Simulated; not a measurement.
# Molecular dynamics of TaNH$_{2}$Cl$_{3}$F (part 1 of 2)

System: TaNH$_{2}$Cl$_{3}$F.
Method: RKS PBE-D4/def2-SVP.

It belongs to a series of runs on one base structure; here: dynamics from the start. Figures and captions count atoms from 1; the log counts them from 0 in places.

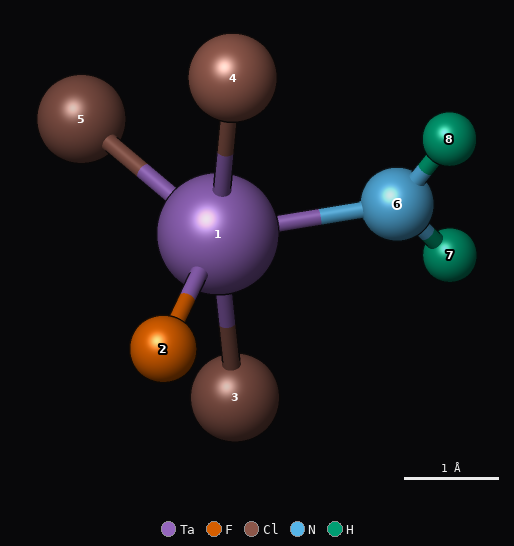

*The input geometry (ball-and-stick view, seen at a tilt; atoms are numbered from 1 in the order of the input). Sticks mark near contacts.*

The input:
```yaml
crystal:
  periodic: [false, false, false]
  atoms:
    - { symbol: Ta, position_ang: [-0.012735, 0.010201, 0.002233] }
    - { symbol: F, position_ang: [1.873603, 0.014774, 0.079783] }
    - { symbol: Cl, position_ang: [-0.105228, -0.120242, 2.344576] }
    - { symbol: Cl, position_ang: [0.090199, -0.221059, -2.33137] }
    - { symbol: Cl, position_ang: [-1.278222, 1.947963, -0.091992] }
    - { symbol: "N", position_ang: [-1.030966, -1.673568, -0.001667] }
    - { symbol: H, position_ang: [-1.341498, -2.153271, 0.848641] }
    - { symbol: H, position_ang: [-1.270154, -2.195499, -0.850203] }
basis:
  gaussian: { orbitals: def2-SVP }
hamiltonian:
  xc: pbe
  dispersion: d4
md:
  timestep: 0.5
  n_steps: 150
  ensemble: nve
  temperature: 500.0
  initial_velocities: maxwell_boltzmann
  seed: 304344
```

Launch command:
```bash
dft run input.yaml --threads 2 --pin off --max-ram 3072MiB --backend cpu --events-out ev --progress --plain --runs-dir out
```

What the program printed:
```
Engine: dft, aarch64-unknown-linux-gnu
Functional definition: PBE
  parameter kappa = 0.804
  parameter beta = 0.06672455060314922
  exchange = pbe_x(kappa = kappa, mu = beta*pi^2/3)
  correlation = pbe_c(beta = beta)
1325 factors; their error is unknown
mean field evaluation 1: about -43322.8341 eV, gradient 7.3e1 eV
mean field evaluation 2: about -43185.2595 eV, gradient 2.5e2 eV
mean field evaluation 4: about -43330.9220 eV, gradient 3.7e1 eV
mean field evaluation 8: about -43333.5935 eV, gradient 4.7e-1 eV
mean field evaluation 16: about -43333.5148 eV, gradient 2.1e-3 eV
mean field -43333.51479863 eV, -1592.4772963382 hartree, gradient 1.8e-5 eV, S^2 0.000000; 0 other end points of the search recorded, 0 dependent functions left out
the calculation of the forces begins
reference -43333.51486122 eV, -1592.4772986384 hartree; 41, 41 occupied and 83, 83 virtual orbitals, 1325 factors
md step     0: t =     0.00 fs  T =   500.0 K  F+E_penalty+E_count = -43333.76916161 eV  E_kin = 0.387780 eV  conserved = -43333.38138161 eV  (31 SCF iters)
these checks for a lower state are left out or cut short: starts, cluster_reference, orbital_swaps, neighbouring_geometries, increment
1325 factors; their error is unknown
mean field -43333.51078291 eV, -1592.4771487633 hartree, gradient 1.2e-5 eV, S^2 0.000000; 0 other end points of the search recorded, 0 dependent functions left out
the calculation of the forces begins
reference -43333.51084545 eV, -1592.4771510615 hartree; 41, 41 occupied and 83, 83 virtual orbitals, 1325 factors
md step     1: t =     0.50 fs  T =   494.7 K  F+E_penalty+E_count = -43333.76494972 eV  E_kin = 0.383694 eV  conserved = -43333.38125599 eV  (32 SCF iters, 3 dispersion substeps)
[... from here on the SCF iterations and repeated set-up lines of each step are left out, up to the last step ...]
md step     2: t =     1.00 fs  T =   481.1 K  F+E_penalty+E_count = -43333.75410796 eV  E_kin = 0.373109 eV  conserved = -43333.38099890 eV  (32 SCF iters, 3 dispersion substeps)
md step     3: t =     1.50 fs  T =   464.0 K  F+E_penalty+E_count = -43333.74056925 eV  E_kin = 0.359849 eV  conserved = -43333.38072041 eV  (32 SCF iters, 3 dispersion substeps)
md step     4: t =     2.00 fs  T =   448.9 K  F+E_penalty+E_count = -43333.72866173 eV  E_kin = 0.348141 eV  conserved = -43333.38052110 eV  (32 SCF iters, 3 dispersion substeps)
md step     5: t =     2.50 fs  T =   439.7 K  F+E_penalty+E_count = -43333.72151020 eV  E_kin = 0.341046 eV  conserved = -43333.38046401 eV  (32 SCF iters, 3 dispersion substeps)
md step     6: t =     3.00 fs  T =   437.7 K  F+E_penalty+E_count = -43333.72001934 eV  E_kin = 0.339458 eV  conserved = -43333.38056175 eV  (33 SCF iters, 3 dispersion substeps)
md step     7: t =     3.50 fs  T =   440.8 K  F+E_penalty+E_count = -43333.72266049 eV  E_kin = 0.341882 eV  conserved = -43333.38077802 eV  (33 SCF iters, 3 dispersion substeps)
md step     8: t =     4.00 fs  T =   444.9 K  F+E_penalty+E_count = -43333.72604961 eV  E_kin = 0.345010 eV  conserved = -43333.38103949 eV  (32 SCF iters, 3 dispersion substeps)
md step     9: t =     4.50 fs  T =   444.7 K  F+E_penalty+E_count = -43333.72612844 eV  E_kin = 0.344876 eV  conserved = -43333.38125232 eV  (33 SCF iters, 3 dispersion substeps)
md step    10: t =     5.00 fs  T =   436.3 K  F+E_penalty+E_count = -43333.71966634 eV  E_kin = 0.338342 eV  conserved = -43333.38132427 eV  (33 SCF iters, 3 dispersion substeps)
md step    11: t =     5.50 fs  T =   418.4 K  F+E_penalty+E_count = -43333.70570249 eV  E_kin = 0.324504 eV  conserved = -43333.38119827 eV  (33 SCF iters, 3 dispersion substeps)
md step    12: t =     6.00 fs  T =   393.9 K  F+E_penalty+E_count = -43333.68637185 eV  E_kin = 0.305474 eV  conserved = -43333.38089794 eV  (33 SCF iters, 3 dispersion substeps)
md step    13: t =     6.50 fs  T =   368.6 K  F+E_penalty+E_count = -43333.66644674 eV  E_kin = 0.285895 eV  conserved = -43333.38055135 eV  (33 SCF iters, 3 dispersion substeps)
md step    14: t =     7.00 fs  T =   349.4 K  F+E_penalty+E_count = -43333.65131331 eV  E_kin = 0.270969 eV  conserved = -43333.38034390 eV  (33 SCF iters, 3 dispersion substeps)
md step    15: t =     7.50 fs  T =   340.1 K  F+E_penalty+E_count = -43333.64415723 eV  E_kin = 0.263757 eV  conserved = -43333.38040061 eV  (34 SCF iters, 3 dispersion substeps)
md step    16: t =     8.00 fs  T =   339.6 K  F+E_penalty+E_count = -43333.64410519 eV  E_kin = 0.263417 eV  conserved = -43333.38068851 eV  (33 SCF iters, 3 dispersion substeps)
md step    17: t =     8.50 fs  T =   342.6 K  F+E_penalty+E_count = -43333.64672270 eV  E_kin = 0.265685 eV  conserved = -43333.38103784 eV  (32 SCF iters, 3 dispersion substeps)
md step    18: t =     9.00 fs  T =   342.1 K  F+E_penalty+E_count = -43333.64656049 eV  E_kin = 0.265298 eV  conserved = -43333.38126234 eV  (33 SCF iters, 3 dispersion substeps)
md step    19: t =     9.50 fs  T =   333.6 K  F+E_penalty+E_count = -43333.63999855 eV  E_kin = 0.258729 eV  conserved = -43333.38126927 eV  (33 SCF iters, 3 dispersion substeps)
md step    20: t =    10.00 fs  T =   316.8 K  F+E_penalty+E_count = -43333.62674304 eV  E_kin = 0.245660 eV  conserved = -43333.38108295 eV  (33 SCF iters, 3 dispersion substeps)
md step    21: t =    10.50 fs  T =   294.9 K  F+E_penalty+E_count = -43333.60952998 eV  E_kin = 0.228726 eV  conserved = -43333.38080435 eV  (33 SCF iters, 3 dispersion substeps)
md step    22: t =    11.00 fs  T =   273.4 K  F+E_penalty+E_count = -43333.59260558 eV  E_kin = 0.212054 eV  conserved = -43333.38055129 eV  (33 SCF iters, 3 dispersion substeps)
md step    23: t =    11.50 fs  T =   257.2 K  F+E_penalty+E_count = -43333.57989106 eV  E_kin = 0.199479 eV  conserved = -43333.38041207 eV  (34 SCF iters, 3 dispersion substeps)
md step    24: t =    12.00 fs  T =   249.0 K  F+E_penalty+E_count = -43333.57357267 eV  E_kin = 0.193150 eV  conserved = -43333.38042255 eV  (34 SCF iters, 3 dispersion substeps)
md step    25: t =    12.50 fs  T =   248.8 K  F+E_penalty+E_count = -43333.57350285 eV  E_kin = 0.192937 eV  conserved = -43333.38056595 eV  (33 SCF iters, 3 dispersion substeps)
md step    26: t =    13.00 fs  T =   253.6 K  F+E_penalty+E_count = -43333.57743737 eV  E_kin = 0.196648 eV  conserved = -43333.38078925 eV  (33 SCF iters, 3 dispersion substeps)
md step    27: t =    13.50 fs  T =   259.0 K  F+E_penalty+E_count = -43333.58188068 eV  E_kin = 0.200861 eV  conserved = -43333.38101935 eV  (34 SCF iters, 3 dispersion substeps)
md step    28: t =    14.00 fs  T =   260.6 K  F+E_penalty+E_count = -43333.58326097 eV  E_kin = 0.202083 eV  conserved = -43333.38117834 eV  (34 SCF iters, 3 dispersion substeps)
md step    29: t =    14.50 fs  T =   255.3 K  F+E_penalty+E_count = -43333.57918642 eV  E_kin = 0.197989 eV  conserved = -43333.38119724 eV  (34 SCF iters, 3 dispersion substeps)
md step    30: t =    15.00 fs  T =   243.0 K  F+E_penalty+E_count = -43333.56951361 eV  E_kin = 0.188470 eV  conserved = -43333.38104393 eV  (34 SCF iters, 3 dispersion substeps)
md step    31: t =    15.50 fs  T =   227.0 K  F+E_penalty+E_count = -43333.55678059 eV  E_kin = 0.176020 eV  conserved = -43333.38076038 eV  (34 SCF iters, 3 dispersion substeps)
md step    32: t =    16.00 fs  T =   212.7 K  F+E_penalty+E_count = -43333.54547380 eV  E_kin = 0.164999 eV  conserved = -43333.38047465 eV  (34 SCF iters, 3 dispersion substeps)
md step    33: t =    16.50 fs  T =   205.9 K  F+E_penalty+E_count = -43333.54002072 eV  E_kin = 0.159673 eV  conserved = -43333.38034724 eV  (34 SCF iters, 3 dispersion substeps)
md step    34: t =    17.00 fs  T =   208.8 K  F+E_penalty+E_count = -43333.54236632 eV  E_kin = 0.161902 eV  conserved = -43333.38046429 eV  (33 SCF iters, 3 dispersion substeps)
md step    35: t =    17.50 fs  T =   219.1 K  F+E_penalty+E_count = -43333.55070353 eV  E_kin = 0.169937 eV  conserved = -43333.38076612 eV  (33 SCF iters, 3 dispersion substeps)
md step    36: t =    18.00 fs  T =   231.2 K  F+E_penalty+E_count = -43333.56037721 eV  E_kin = 0.179292 eV  conserved = -43333.38108524 eV  (33 SCF iters, 3 dispersion substeps)
md step    37: t =    18.50 fs  T =   238.7 K  F+E_penalty+E_count = -43333.56640634 eV  E_kin = 0.185146 eV  conserved = -43333.38126007 eV  (33 SCF iters, 3 dispersion substeps)
md step    38: t =    19.00 fs  T =   238.2 K  F+E_penalty+E_count = -43333.56596118 eV  E_kin = 0.184736 eV  conserved = -43333.38122512 eV  (33 SCF iters, 3 dispersion substeps)
md step    39: t =    19.50 fs  T =   230.0 K  F+E_penalty+E_count = -43333.55942683 eV  E_kin = 0.178403 eV  conserved = -43333.38102356 eV  (32 SCF iters, 3 dispersion substeps)
md step    40: t =    20.00 fs  T =   218.0 K  F+E_penalty+E_count = -43333.54980258 eV  E_kin = 0.169040 eV  conserved = -43333.38076247 eV  (33 SCF iters, 3 dispersion substeps)
md step    41: t =    20.50 fs  T =   207.0 K  F+E_penalty+E_count = -43333.54108046 eV  E_kin = 0.160528 eV  conserved = -43333.38055296 eV  (33 SCF iters, 3 dispersion substeps)
md step    42: t =    21.00 fs  T =   201.2 K  F+E_penalty+E_count = -43333.53651196 eV  E_kin = 0.156045 eV  conserved = -43333.38046689 eV  (33 SCF iters, 3 dispersion substeps)
md step    43: t =    21.50 fs  T =   202.4 K  F+E_penalty+E_count = -43333.53745642 eV  E_kin = 0.156936 eV  conserved = -43333.38052064 eV  (33 SCF iters, 3 dispersion substeps)
md step    44: t =    22.00 fs  T =   209.4 K  F+E_penalty+E_count = -43333.54308864 eV  E_kin = 0.162405 eV  conserved = -43333.38068381 eV  (33 SCF iters, 3 dispersion substeps)
md step    45: t =    22.50 fs  T =   219.1 K  F+E_penalty+E_count = -43333.55085453 eV  E_kin = 0.169955 eV  conserved = -43333.38089991 eV  (33 SCF iters, 3 dispersion substeps)
md step    46: t =    23.00 fs  T =   227.3 K  F+E_penalty+E_count = -43333.55737444 eV  E_kin = 0.176272 eV  conserved = -43333.38110219 eV  (33 SCF iters, 3 dispersion substeps)
md step    47: t =    23.50 fs  T =   229.9 K  F+E_penalty+E_count = -43333.55953138 eV  E_kin = 0.178309 eV  conserved = -43333.38122204 eV  (33 SCF iters, 3 dispersion substeps)
md step    48: t =    24.00 fs  T =   224.8 K  F+E_penalty+E_count = -43333.55557281 eV  E_kin = 0.174372 eV  conserved = -43333.38120127 eV  (34 SCF iters, 3 dispersion substeps)
md step    49: t =    24.50 fs  T =   212.7 K  F+E_penalty+E_count = -43333.54599702 eV  E_kin = 0.164977 eV  conserved = -43333.38102007 eV  (33 SCF iters, 3 dispersion substeps)
md step    50: t =    25.00 fs  T =   197.3 K  F+E_penalty+E_count = -43333.53378278 eV  E_kin = 0.153049 eV  conserved = -43333.38073329 eV  (34 SCF iters, 3 dispersion substeps)
md step    51: t =    25.50 fs  T =   184.4 K  F+E_penalty+E_count = -43333.52345688 eV  E_kin = 0.142981 eV  conserved = -43333.38047571 eV  (34 SCF iters, 3 dispersion substeps)
md step    52: t =    26.00 fs  T =   178.7 K  F+E_penalty+E_count = -43333.51899756 eV  E_kin = 0.138599 eV  conserved = -43333.38039848 eV  (33 SCF iters, 3 dispersion substeps)
md step    53: t =    26.50 fs  T =   181.8 K  F+E_penalty+E_count = -43333.52156759 eV  E_kin = 0.141006 eV  conserved = -43333.38056196 eV  (33 SCF iters, 3 dispersion substeps)
md step    54: t =    27.00 fs  T =   190.5 K  F+E_penalty+E_count = -43333.52864139 eV  E_kin = 0.147762 eV  conserved = -43333.38087889 eV  (35 SCF iters, 3 dispersion substeps)
md step    55: t =    27.50 fs  T =   198.8 K  F+E_penalty+E_count = -43333.53533041 eV  E_kin = 0.154160 eV  conserved = -43333.38117012 eV  (35 SCF iters, 3 dispersion substeps)
md step    56: t =    28.00 fs  T =   200.9 K  F+E_penalty+E_count = -43333.53708828 eV  E_kin = 0.155804 eV  conserved = -43333.38128401 eV  (33 SCF iters, 3 dispersion substeps)
md step    57: t =    28.50 fs  T =   194.5 K  F+E_penalty+E_count = -43333.53203939 eV  E_kin = 0.150860 eV  conserved = -43333.38117977 eV  (33 SCF iters, 3 dispersion substeps)
md step    58: t =    29.00 fs  T =   181.5 K  F+E_penalty+E_count = -43333.52166082 eV  E_kin = 0.140732 eV  conserved = -43333.38092838 eV  (34 SCF iters, 3 dispersion substeps)
md step    59: t =    29.50 fs  T =   166.5 K  F+E_penalty+E_count = -43333.50974810 eV  E_kin = 0.129092 eV  conserved = -43333.38065564 eV  (33 SCF iters, 3 dispersion substeps)
md step    60: t =    30.00 fs  T =   154.8 K  F+E_penalty+E_count = -43333.50049445 eV  E_kin = 0.120020 eV  conserved = -43333.38047480 eV  (34 SCF iters, 3 dispersion substeps)
md step    61: t =    30.50 fs  T =   149.9 K  F+E_penalty+E_count = -43333.49672451 eV  E_kin = 0.116284 eV  conserved = -43333.38044094 eV  (35 SCF iters, 3 dispersion substeps)
md step    62: t =    31.00 fs  T =   152.7 K  F+E_penalty+E_count = -43333.49899583 eV  E_kin = 0.118452 eV  conserved = -43333.38054396 eV  (34 SCF iters, 3 dispersion substeps)
md step    63: t =    31.50 fs  T =   161.1 K  F+E_penalty+E_count = -43333.50570933 eV  E_kin = 0.124978 eV  conserved = -43333.38073147 eV  (34 SCF iters, 3 dispersion substeps)
md step    64: t =    32.00 fs  T =   171.5 K  F+E_penalty+E_count = -43333.51391237 eV  E_kin = 0.132975 eV  conserved = -43333.38093719 eV  (34 SCF iters, 3 dispersion substeps)
md step    65: t =    32.50 fs  T =   179.6 K  F+E_penalty+E_count = -43333.52036311 eV  E_kin = 0.139266 eV  conserved = -43333.38109732 eV  (34 SCF iters, 3 dispersion substeps)
md step    66: t =    33.00 fs  T =   182.3 K  F+E_penalty+E_count = -43333.52257710 eV  E_kin = 0.141421 eV  conserved = -43333.38115588 eV  (32 SCF iters, 3 dispersion substeps)
md step    67: t =    33.50 fs  T =   178.8 K  F+E_penalty+E_count = -43333.51972459 eV  E_kin = 0.138649 eV  conserved = -43333.38107596 eV  (35 SCF iters, 3 dispersion substeps)
md step    68: t =    34.00 fs  T =   170.6 K  F+E_penalty+E_count = -43333.51317565 eV  E_kin = 0.132310 eV  conserved = -43333.38086542 eV  (34 SCF iters, 3 dispersion substeps)
md step    69: t =    34.50 fs  T =   162.1 K  F+E_penalty+E_count = -43333.50630259 eV  E_kin = 0.125700 eV  conserved = -43333.38060254 eV  (34 SCF iters, 3 dispersion substeps)
md step    70: t =    35.00 fs  T =   158.3 K  F+E_penalty+E_count = -43333.50320856 eV  E_kin = 0.122787 eV  conserved = -43333.38042174 eV  (34 SCF iters, 3 dispersion substeps)
md step    71: t =    35.50 fs  T =   162.8 K  F+E_penalty+E_count = -43333.50666536 eV  E_kin = 0.126227 eV  conserved = -43333.38043871 eV  (35 SCF iters, 3 dispersion substeps)
md step    72: t =    36.00 fs  T =   175.0 K  F+E_penalty+E_count = -43333.51639365 eV  E_kin = 0.135732 eV  conserved = -43333.38066126 eV  (35 SCF iters, 3 dispersion substeps)
md step    73: t =    36.50 fs  T =   190.8 K  F+E_penalty+E_count = -43333.52897463 eV  E_kin = 0.148005 eV  conserved = -43333.38097009 eV  (33 SCF iters, 3 dispersion substeps)
md step    74: t =    37.00 fs  T =   204.3 K  F+E_penalty+E_count = -43333.53965257 eV  E_kin = 0.158457 eV  conserved = -43333.38119603 eV  (34 SCF iters, 3 dispersion substeps)
md step    75: t =    37.50 fs  T =   211.0 K  F+E_penalty+E_count = -43333.54489581 eV  E_kin = 0.163669 eV  conserved = -43333.38122694 eV  (35 SCF iters, 3 dispersion substeps)
md step    76: t =    38.00 fs  T =   210.2 K  F+E_penalty+E_count = -43333.54412570 eV  E_kin = 0.163061 eV  conserved = -43333.38106464 eV  (35 SCF iters, 3 dispersion substeps)
md step    77: t =    38.50 fs  T =   204.9 K  F+E_penalty+E_count = -43333.53974332 eV  E_kin = 0.158939 eV  conserved = -43333.38080451 eV  (35 SCF iters, 3 dispersion substeps)
md step    78: t =    39.00 fs  T =   200.0 K  F+E_penalty+E_count = -43333.53570361 eV  E_kin = 0.155131 eV  conserved = -43333.38057285 eV  (34 SCF iters, 3 dispersion substeps)
md step    79: t =    39.50 fs  T =   200.0 K  F+E_penalty+E_count = -43333.53558018 eV  E_kin = 0.155118 eV  conserved = -43333.38046190 eV  (33 SCF iters, 3 dispersion substeps)
md step    80: t =    40.00 fs  T =   207.1 K  F+E_penalty+E_count = -43333.54111705 eV  E_kin = 0.160621 eV  conserved = -43333.38049639 eV  (34 SCF iters, 3 dispersion substeps)
md step    81: t =    40.50 fs  T =   220.7 K  F+E_penalty+E_count = -43333.55179891 eV  E_kin = 0.171157 eV  conserved = -43333.38064147 eV  (34 SCF iters, 3 dispersion substeps)
md step    82: t =    41.00 fs  T =   237.9 K  F+E_penalty+E_count = -43333.56535386 eV  E_kin = 0.184519 eV  conserved = -43333.38083485 eV  (34 SCF iters, 3 dispersion substeps)
md step    83: t =    41.50 fs  T =   254.9 K  F+E_penalty+E_count = -43333.57872563 eV  E_kin = 0.197711 eV  conserved = -43333.38101451 eV  (33 SCF iters, 3 dispersion substeps)
md step    84: t =    42.00 fs  T =   268.1 K  F+E_penalty+E_count = -43333.58908492 eV  E_kin = 0.207957 eV  conserved = -43333.38112798 eV  (34 SCF iters, 3 dispersion substeps)
md step    85: t =    42.50 fs  T =   275.4 K  F+E_penalty+E_count = -43333.59469179 eV  E_kin = 0.213557 eV  conserved = -43333.38113458 eV  (34 SCF iters, 3 dispersion substeps)
md step    86: t =    43.00 fs  T =   276.6 K  F+E_penalty+E_count = -43333.59554361 eV  E_kin = 0.214529 eV  conserved = -43333.38101506 eV  (33 SCF iters, 3 dispersion substeps)
md step    87: t =    43.50 fs  T =   274.4 K  F+E_penalty+E_count = -43333.59362848 eV  E_kin = 0.212832 eV  conserved = -43333.38079625 eV  (34 SCF iters, 3 dispersion substeps)
md step    88: t =    44.00 fs  T =   273.2 K  F+E_penalty+E_count = -43333.59242982 eV  E_kin = 0.211861 eV  conserved = -43333.38056842 eV  (35 SCF iters, 3 dispersion substeps)
md step    89: t =    44.50 fs  T =   277.3 K  F+E_penalty+E_count = -43333.59548481 eV  E_kin = 0.215026 eV  conserved = -43333.38045880 eV  (33 SCF iters, 3 dispersion substeps)
md step    90: t =    45.00 fs  T =   288.7 K  F+E_penalty+E_count = -43333.60445662 eV  E_kin = 0.223904 eV  conserved = -43333.38055254 eV  (34 SCF iters, 3 dispersion substeps)
md step    91: t =    45.50 fs  T =   305.7 K  F+E_penalty+E_count = -43333.61788332 eV  E_kin = 0.237062 eV  conserved = -43333.38082160 eV  (35 SCF iters, 3 dispersion substeps)
md step    92: t =    46.00 fs  T =   323.0 K  F+E_penalty+E_count = -43333.63163783 eV  E_kin = 0.250510 eV  conserved = -43333.38112806 eV  (33 SCF iters, 3 dispersion substeps)
md step    93: t =    46.50 fs  T =   334.9 K  F+E_penalty+E_count = -43333.64101888 eV  E_kin = 0.259708 eV  conserved = -43333.38131041 eV  (33 SCF iters, 3 dispersion substeps)
md step    94: t =    47.00 fs  T =   337.7 K  F+E_penalty+E_count = -43333.64320244 eV  E_kin = 0.261920 eV  conserved = -43333.38128209 eV  (33 SCF iters, 3 dispersion substeps)
md step    95: t =    47.50 fs  T =   332.0 K  F+E_penalty+E_count = -43333.63858462 eV  E_kin = 0.257513 eV  conserved = -43333.38107120 eV  (33 SCF iters, 3 dispersion substeps)
md step    96: t =    48.00 fs  T =   321.8 K  F+E_penalty+E_count = -43333.63036883 eV  E_kin = 0.249574 eV  conserved = -43333.38079524 eV  (34 SCF iters, 3 dispersion substeps)
md step    97: t =    48.50 fs  T =   312.3 K  F+E_penalty+E_count = -43333.62279489 eV  E_kin = 0.242207 eV  conserved = -43333.38058782 eV  (34 SCF iters, 3 dispersion substeps)
md step    98: t =    49.00 fs  T =   307.6 K  F+E_penalty+E_count = -43333.61908674 eV  E_kin = 0.238556 eV  conserved = -43333.38053059 eV  (34 SCF iters, 3 dispersion substeps)
md step    99: t =    49.50 fs  T =   308.9 K  F+E_penalty+E_count = -43333.62016769 eV  E_kin = 0.239544 eV  conserved = -43333.38062410 eV  (32 SCF iters, 3 dispersion substeps)
md step   100: t =    50.00 fs  T =   314.3 K  F+E_penalty+E_count = -43333.62460448 eV  E_kin = 0.243796 eV  conserved = -43333.38080834 eV  (34 SCF iters, 3 dispersion substeps)
md step   101: t =    50.50 fs  T =   320.4 K  F+E_penalty+E_count = -43333.62950541 eV  E_kin = 0.248499 eV  conserved = -43333.38100624 eV  (34 SCF iters, 3 dispersion substeps)
md step   102: t =    51.00 fs  T =   323.1 K  F+E_penalty+E_count = -43333.63173604 eV  E_kin = 0.250583 eV  conserved = -43333.38115338 eV  (33 SCF iters, 3 dispersion substeps)
md step   103: t =    51.50 fs  T =   319.5 K  F+E_penalty+E_count = -43333.62897061 eV  E_kin = 0.247764 eV  conserved = -43333.38120627 eV  (33 SCF iters, 3 dispersion substeps)
md step   104: t =    52.00 fs  T =   308.5 K  F+E_penalty+E_count = -43333.62041929 eV  E_kin = 0.239279 eV  conserved = -43333.38114051 eV  (33 SCF iters, 3 dispersion substeps)
md step   105: t =    52.50 fs  T =   291.7 K  F+E_penalty+E_count = -43333.60720684 eV  E_kin = 0.226246 eV  conserved = -43333.38096051 eV  (33 SCF iters, 3 dispersion substeps)
```

Time and hardware: the PBE-D4/def2-SVP dynamics run behind this (8 atoms in its input) took 8.5 min of wall time on 2 threads of Arm Neoverse V1, with a peak memory of 0.17 GiB. The host was shared, and the program was a development build.
